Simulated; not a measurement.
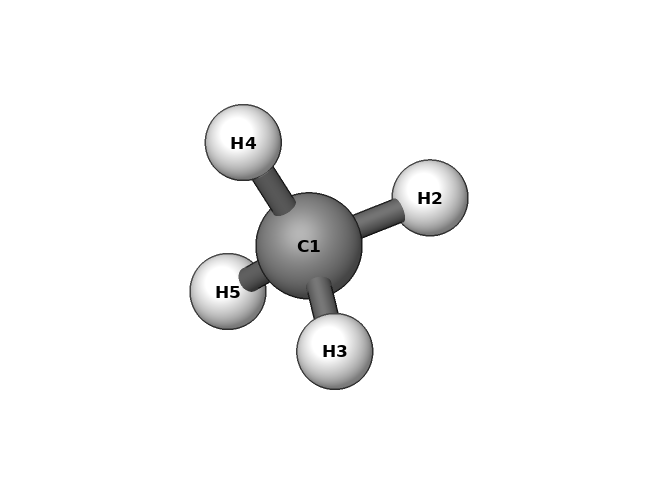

The questions are on Mulliken charges. The geometry was computed by an optimisation with PBE0-D4/def2-TZVP. Level of theory: RKS PBE0-D4/def2-TZVP.

List the Mulliken charges.

```tsv
atom	value (e)
C1	−0.53
H2	0.13
H3	0.13
H4	0.13
H5	0.13
```

Mulliken values depend strongly on the basis set and can even reverse the polarity of a bond.

Time and hardware: the PBE0-D4/def2-TZVP relaxation behind this (5 atoms in its input) took 0.5 s on 8 threads of Arm Neoverse V2. The host was shared, and the program was a development build.
